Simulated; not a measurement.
## Electronic structure of BGeH5O in real space

Input

```
crystal:
  periodic: [false, false, false]
  atoms:
    - { symbol: B, position_ang: [-1.15071, 0.68643, -0.78179] }
    - { symbol: Ge, position_ang: [0.51235, 0.12328, 0.17814] }
    - { symbol: O, position_ang: [0.2429, -1.53762, 0.71635] }
    - { symbol: H, position_ang: [-2.04734, -0.04807, -0.89164] }
    - { symbol: H, position_ang: [-1.24113, 1.75321, -1.24198] }
    - { symbol: H, position_ang: [0.91856, 0.896, 1.42554] }
    - { symbol: H, position_ang: [1.8186, 0.0928, -0.60307] }
    - { symbol: H, position_ang: [-0.48973, -1.69778, 1.3071] }
basis:
  gaussian: { orbitals: def2-SVP }
hamiltonian:
  xc: b3lyp
relax:
  f_tol: 0.015
  max_steps: 40
output:
  orbitals: {}
```

Command:

```sh
dft run input.yaml --threads 1 --pin off --max-ram 2048MiB --backend cpu --events-out ev --progress --plain --runs-dir out
```

The fields are those of the relaxed geometry.

These are results of an electronic-structure code, RKS B3LYP/def2-SVP, not measurements.

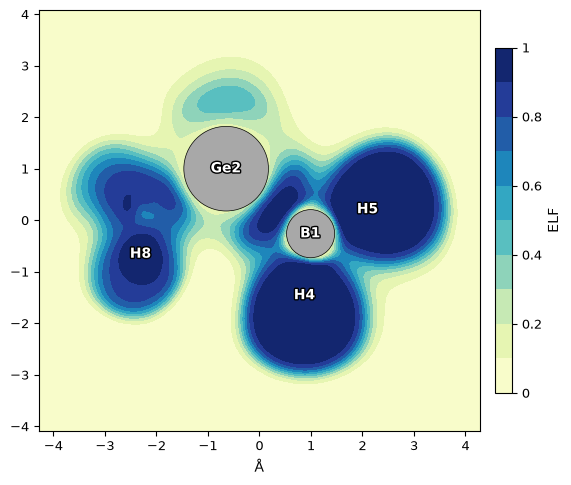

Figure 1. Electron localisation function on the plane of atoms Ge2, B1 and H4. Grey discs cover the atomic cores.

Interpret the plot.

Answer. The plane passes through B, Ge and H nuclei. Ge–B (2.07 Å): the ELF peaks at about 1 between the atoms; a shared electron pair. B–H (1.21 Å): the ELF climbs to about 1 towards the hydrogen, as it does in any bond to H: a covalent bond by its length. The ELF also peaks beside O3, away from the bonds: lone-pair regions.

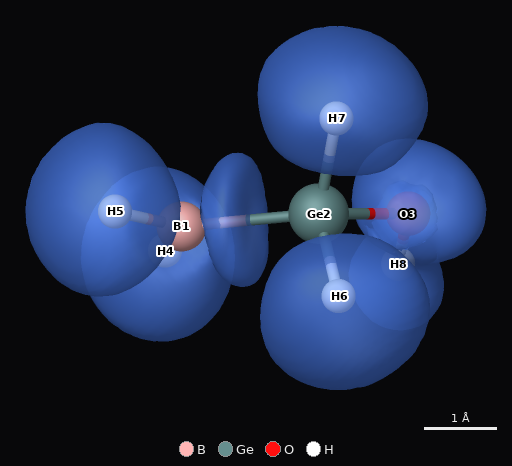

Figure 2. Isosurface of the ELF at 0.75 (blue), seen from one side. Only the valence region is drawn (cores and ρ < 0.01 e/Å³ removed).

What do the ELF domains correspond to?

Answer. The ELF exceeds this value in one region between bonded B–Ge atoms (shared pairs), four regions around hydrogen nuclei and one joined region spread over several atoms (H, O), in which their bonds and any lone pairs are merged. Profiles from the grid: Ge–O (1.80 Å): the ELF peaks at about 0.85 in the valence shell of O, 0.6 Å from its nucleus, and is about 0.30 at the midpoint.

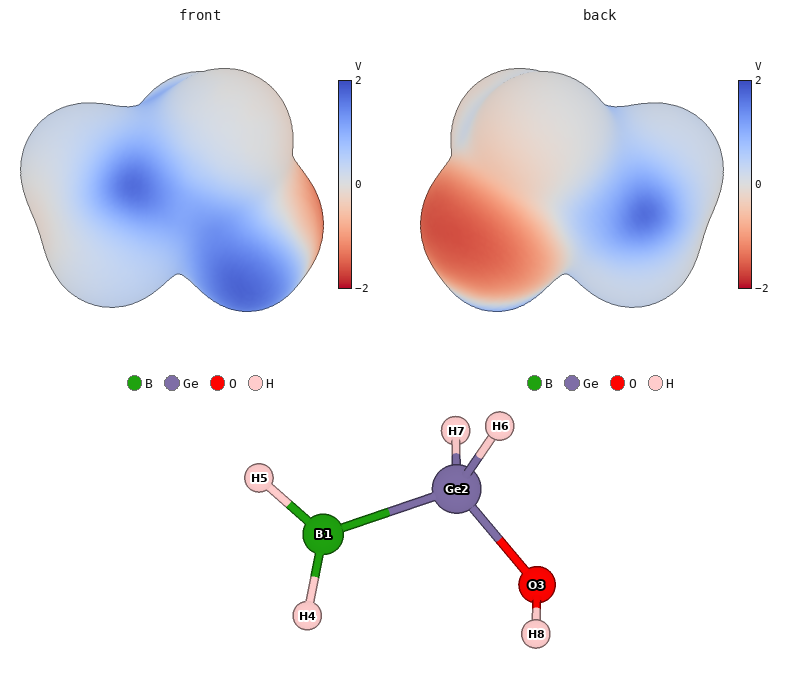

Figure 3. The molecular electrostatic potential painted on the density surface at 0.001 e/bohr³, seen from the front and from behind; the colour scale runs from red (negative) to blue (positive). The bare structure is drawn below in the same view.

Describe the electrostatic potential map.

Answer. The most negative region (about −1.6 V) lies over O3, the most positive (about +1.7 V) over B1 and H8. O3 is a likely acceptor of a hydrogen bond.

Run time: the B3LYP/def2-SVP relaxation behind this (8 atoms in its input) needed 20 s of wall time on one thread of Intel Xeon 6975P-C (Granite Rapids), with a peak memory of 0.18 GiB. The host was shared, and the program was a development build.
